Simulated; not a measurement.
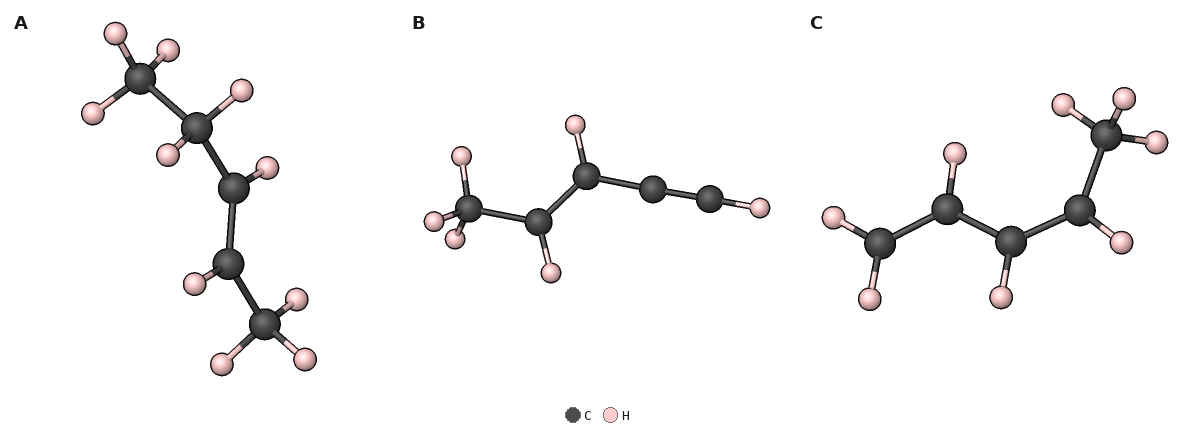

(Drawn from a calculation with the program.)

Q: Match each picture to its SMILES.
(1) C/C=C/CC
(2) C=C/C=C\C
(3) C#C/C=C/C

A: A is (1), B is (3), C is (2).

Cost: 3 timed runs behind this (inputs of 11 to 15 atoms) took 1.1 to 13 s of wall time each, on 4 threads of Arm Neoverse V2 or Intel Xeon 6975P-C. The hosts were shared with other jobs. The program was a development build.
